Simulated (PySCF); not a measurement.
# Run report: GeB3N3H8, geometry relaxation

The run: geometry relaxation of GeB3N3H8. Method and program: PBE0-D3(BJ)/def2-SVP geometry optimisation, gas phase (PySCF 2.14.0).

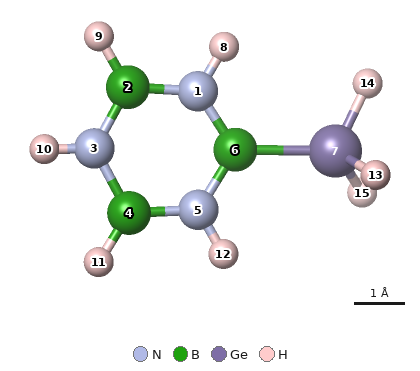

*The starting structure (ball-and-stick view, seen on its broad side; atoms are numbered from 1 in the order of the input). Sticks mark near contacts.*

## Input
```
{"job": {"xc": "PBE0", "basis": "def2-SVP", "d3": "d3bj", "grid": 2, "kind": "geom", "shake": 0.01}, "charge": 0, "multiplicity": 1}
N     -1.124466     0.367453    -0.147634
B     -1.856982    -0.576629     0.610137
N     -1.097374    -1.582041     1.227788
B      0.365679    -1.653803     1.121568
N      0.962524    -0.661253     0.333563
B      0.256347     0.389526    -0.308859
Ge     1.224784     1.786930    -1.394250
H     -1.658143     1.128269    -0.612165
H     -3.020866    -0.527758     0.738357
H     -1.555663    -2.280616     1.796464
H      0.940614    -2.506607     1.660795
H      1.975756    -0.686438     0.255942
H      2.115407     2.716042    -0.657832
H      0.334208     2.774488    -2.128725
H      2.127251     1.287065    -2.480478
```

The first line tells a small driver script what to run in PySCF; the rest is the geometry in Å.

Run as:
```bash
OMP_NUM_THREADS=1 python <driver script> task.json out
```

## Output
```
step   0  E = -2319.87377886  max force = 0.049150
step   1  E = -2319.88446929  max force = 0.015308
step   2  E = -2319.88492549  max force = 0.003854
step   3  E = -2319.88493512  max force = 0.004735
step   4  E = -2319.88506455  max force = 0.000749
step   5  E = -2319.88506363  max force = 0.000639
step   6  E = -2319.88506943  max force = 0.000181
optimisation converged
```

## Trajectory as extended XYZ (Å, eV, eV/Å), 7 frames, from step=0 to step=6
```
15
Properties=species:S:1:pos:R:3:forces:R:3 step=0 energy=-63126.98091
N    -1.1245    0.3674   -0.1476   -1.7969   1.8968  -1.0801
B    -1.8570   -0.5766    0.6101    0.4818  -0.2135   0.1337
N    -1.0974   -1.5820    1.2278    1.5045  -0.7123   0.4078
B     0.3657   -1.6538    1.1216   -2.5274   0.3877  -0.1287
N     0.9625   -0.6613    0.3336    1.3931   0.1226  -0.1047
B     0.2564    0.3895   -0.3089    0.6313  -0.4727   0.1548
Ge    1.2248    1.7869   -1.3942   -0.3614   0.3447  -0.5005
H    -1.6581    1.1283   -0.6122    0.4655  -0.8398   0.5157
H    -3.0209   -0.5278    0.7384   -0.9338   0.1193  -0.0004
H    -1.5557   -2.2806    1.7965   -0.0684  -0.0200  -0.0008
H     0.9406   -2.5066    1.6608    0.7366  -0.8138   0.5265
H     1.9758   -0.6864    0.2559   -0.1637   0.0097  -0.0304
H     2.1154    2.7160   -0.6578    0.7228   0.5927   0.9035
H     0.3342    2.7745   -2.1287   -0.5662   0.1836  -0.2034
H     2.1273    1.2871   -2.4805    0.4823  -0.5850  -0.5929
15
Properties=species:S:1:pos:R:3:forces:R:3 step=1 energy=-63127.27182
N    -1.1844    0.4197   -0.1972    0.2981  -0.4697   0.2895
B    -1.8873   -0.5520    0.5799   -0.1527   0.0898  -0.0425
N    -1.1211   -1.5761    1.2112   -0.6567   0.0995   0.0105
B     0.2796   -1.6538    1.0931    0.7872  -0.1372   0.0343
N     0.9453   -0.6587    0.3079   -0.2508  -0.0261   0.0273
B     0.2347    0.3887   -0.3490    0.1265   0.1969  -0.1353
Ge    1.2104    1.8385   -1.4818    0.1011   0.1209  -0.1383
H    -1.7070    1.1437   -0.6509   -0.2626   0.3371  -0.2048
H    -3.0925   -0.4980    0.6934    0.0680  -0.0338   0.0108
H    -1.6122   -2.2664    1.7640    0.0444  -0.0114  -0.0004
H     0.9183   -2.5280    1.6396   -0.0627   0.0364  -0.0322
H     1.9493   -0.7140    0.2207    0.0907   0.0031  -0.0108
H     2.1340    2.7511   -0.6216   -0.1148  -0.1290  -0.0908
H     0.2112    2.7919   -2.2087    0.1331  -0.1674   0.1118
H     2.1284    1.2198   -2.5819   -0.1487   0.0910   0.1711
15
Properties=species:S:1:pos:R:3:forces:R:3 step=2 energy=-63127.28423
N    -1.1788    0.4142   -0.1926   -0.1251   0.1982  -0.1282
B    -1.8975   -0.5491    0.5794    0.1872  -0.0253  -0.0063
N    -1.1252   -1.5701    1.2088   -0.1033  -0.1096   0.0974
B     0.2938   -1.6595    1.0984   -0.0748   0.1722  -0.1157
N     0.9386   -0.6560    0.3075    0.1831  -0.1052   0.0464
B     0.2401    0.3971   -0.3537   -0.1052  -0.0413   0.0505
Ge    1.2140    1.8397   -1.4838    0.0286   0.0079  -0.0018
H    -1.7088    1.1464   -0.6506    0.0251  -0.0425   0.0296
H    -3.1004   -0.4975    0.6911    0.0228  -0.0103   0.0023
H    -1.6141   -2.2626    1.7604    0.0148  -0.0326   0.0214
H     0.9301   -2.5343    1.6407   -0.0476   0.0225  -0.0110
H     1.9445   -0.7083    0.2171    0.0319   0.0041  -0.0033
H     2.1305    2.7434   -0.6270   -0.0119  -0.0210   0.0052
H     0.2189    2.7782   -2.2029   -0.0159  -0.0109   0.0026
H     2.1212    1.2247   -2.5739   -0.0099  -0.0061   0.0108
15
Properties=species:S:1:pos:R:3:forces:R:3 step=3 energy=-63127.28449
N    -1.1805    0.4221   -0.1975    0.0191   0.0412  -0.0315
B    -1.8869   -0.5482    0.5777   -0.1302  -0.0384   0.0416
N    -1.1328   -1.5769    1.2155    0.2435   0.1622  -0.1382
B     0.2901   -1.6489    1.0921   -0.0649  -0.0763   0.0519
N     0.9486   -0.6533    0.3046   -0.1087  -0.0386   0.0409
B     0.2394    0.3971   -0.3528   -0.0165   0.0576  -0.0373
Ge    1.2126    1.8359   -1.4814    0.0018  -0.0121   0.0246
H    -1.7140    1.1549   -0.6552    0.0905  -0.1343   0.0853
H    -3.0885   -0.4974    0.6883   -0.0377   0.0082  -0.0019
H    -1.6180   -2.2717    1.7679    0.0306   0.0185  -0.0167
H     0.9231   -2.5239    1.6334    0.0060  -0.0241   0.0190
H     1.9556   -0.7063    0.2148   -0.0510  -0.0013   0.0095
H     2.1261    2.7348   -0.6232    0.0277   0.0245   0.0300
H     0.2160    2.7683   -2.1978   -0.0487   0.0419  -0.0327
H     2.1160    1.2199   -2.5677    0.0387  -0.0291  -0.0444
15
Properties=species:S:1:pos:R:3:forces:R:3 step=4 energy=-63127.28801
N    -1.1819    0.4209   -0.1967    0.0305  -0.0288   0.0161
B    -1.8921   -0.5472    0.5777    0.0081  -0.0063   0.0035
N    -1.1257   -1.5697    1.2097   -0.0385  -0.0025   0.0097
B     0.2919   -1.6522    1.0936    0.0266   0.0119  -0.0116
N     0.9460   -0.6550    0.3059   -0.0269  -0.0144   0.0109
B     0.2377    0.3960   -0.3522    0.0017   0.0308  -0.0203
Ge    1.2126    1.8361   -1.4816    0.0078   0.0096  -0.0088
H    -1.7121    1.1514   -0.6531   -0.0030   0.0099  -0.0063
H    -3.0947   -0.4987    0.6904    0.0008  -0.0010  -0.0002
H    -1.6096   -2.2646    1.7626    0.0049  -0.0064   0.0032
H     0.9218   -2.5289    1.6374   -0.0060  -0.0045   0.0035
H     1.9523   -0.7071    0.2160   -0.0049   0.0077  -0.0038
H     2.1277    2.7359   -0.6209   -0.0002  -0.0019   0.0020
H     0.2140    2.7719   -2.2003    0.0000  -0.0036   0.0010
H     2.1188    1.2178   -2.5698   -0.0008  -0.0007   0.0010
15
Properties=species:S:1:pos:R:3:forces:R:3 step=5 energy=-63127.28799
N    -1.1800    0.4188   -0.1954   -0.0049   0.0166  -0.0112
B    -1.8914   -0.5490    0.5790   -0.0036  -0.0053   0.0041
N    -1.1279   -1.5724    1.2125   -0.0130   0.0168  -0.0084
B     0.2898   -1.6522    1.0940    0.0190   0.0012  -0.0025
N     0.9423   -0.6544    0.3059    0.0329  -0.0078  -0.0001
B     0.2389    0.3987   -0.3542   -0.0265  -0.0242   0.0211
Ge    1.2148    1.8387   -1.4840    0.0026   0.0021  -0.0030
H    -1.7113    1.1487   -0.6513   -0.0144   0.0097  -0.0050
H    -3.0940   -0.4990    0.6905    0.0000   0.0027  -0.0023
H    -1.6109   -2.2679    1.7656    0.0046   0.0011  -0.0018
H     0.9205   -2.5287    1.6374    0.0003  -0.0004   0.0000
H     1.9485   -0.7068    0.2163    0.0082  -0.0026   0.0014
H     2.1299    2.7381   -0.6226   -0.0035  -0.0043  -0.0003
H     0.2162    2.7743   -2.2031    0.0025  -0.0057   0.0033
H     2.1212    1.2196   -2.5719   -0.0042   0.0002   0.0048
15
Properties=species:S:1:pos:R:3:forces:R:3 step=6 energy=-63127.28815
N    -1.1810    0.4198   -0.1960    0.0022   0.0058  -0.0043
B    -1.8919   -0.5481    0.5785    0.0009  -0.0053   0.0034
N    -1.1271   -1.5709    1.2114   -0.0052   0.0062  -0.0019
B     0.2911   -1.6519    1.0937    0.0052   0.0028  -0.0022
N     0.9441   -0.6545    0.3058    0.0051  -0.0056   0.0020
B     0.2381    0.3976   -0.3534   -0.0093  -0.0011   0.0024
Ge    1.2140    1.8374   -1.4831    0.0021   0.0016  -0.0017
H    -1.7121    1.1501   -0.6523   -0.0012  -0.0005   0.0006
H    -3.0945   -0.4987    0.6904   -0.0001   0.0010  -0.0011
H    -1.6099   -2.2664    1.7646    0.0025  -0.0011   0.0001
H     0.9209   -2.5288    1.6375   -0.0013  -0.0010   0.0007
H     1.9503   -0.7064    0.2158    0.0006   0.0008  -0.0002
H     2.1289    2.7364   -0.6214   -0.0008  -0.0013   0.0006
H     0.2155    2.7727   -2.2021    0.0003  -0.0016   0.0004
H     2.1202    1.2181   -2.5706   -0.0008  -0.0006   0.0012
```

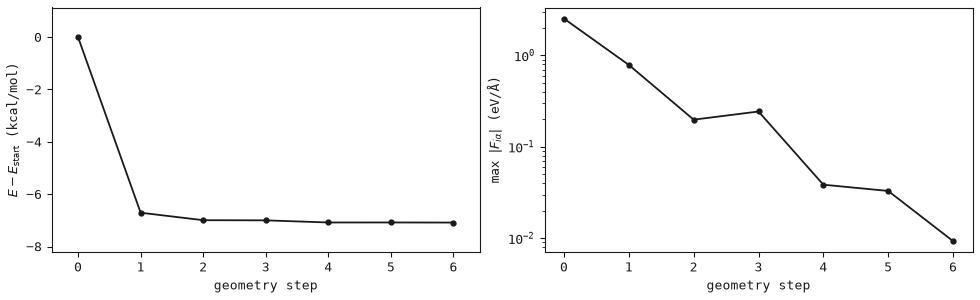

*Progress of the relaxation, step by step (steps are counted from 0).*

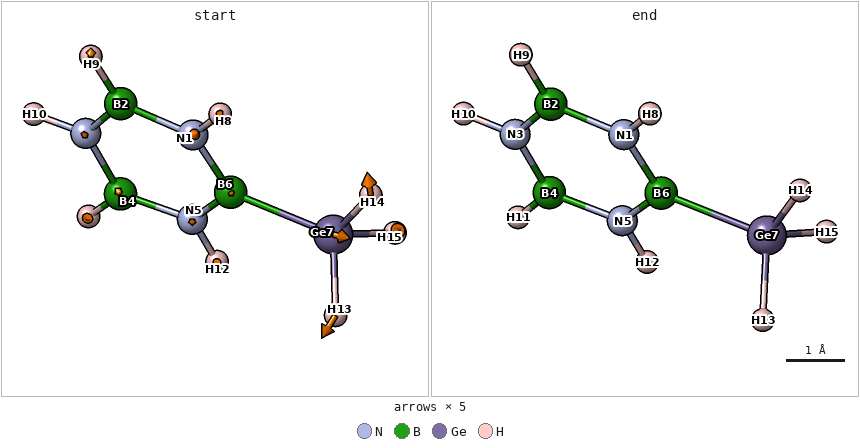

*Before (left) and after (right) the relaxation, at one scale (ball-and-stick view, seen at a tilt). The orange arrows give the displacements, magnified 5 times.*

H13 moves most after the best rigid fit: 0.099 Å. By element the largest moves are H 0.099 Å, Ge 0.070 Å, N 0.044 Å, B 0.031 Å. Distances before and after: Ge7–H13 1.483 → 1.545 Å, B6–Ge7 2.017 → 2.074 Å, B4–H11 1.161 → 1.209 Å, Ge7–H15 1.498 → 1.545 Å. Among the angles that change: H13–Ge7–H14 100.7° → 106.8°, B6–Ge7–H13 117.1° → 112.3°, H14–Ge7–H15 102.7° → 107.1°. Over 6 geometry steps the energy falls by 7.08 kcal/mol. Largest force component: 2.5 eV/Å at the start, 0.0093 eV/Å at the end. (Atoms are counted from 1 in the order of the input.)

## Results in brief

```json
{"quantity": "outcome", "value": "converged"}
{"quantity": "total energy", "value": "−2319.885069 hartree"}
{"quantity": "dipole moment", "value": "1.25 D"}
{"quantity": "point group", "value": "C1"}
{"quantity": "hardware", "value": "1 CPU thread, shared host"}
{"quantity": "wall time", "value": "1.8 min"}
{"quantity": "peak memory", "value": "0.79 GiB"}
```

Hardware used: one thread of Arm Neoverse V1. The machine was shared with other jobs.
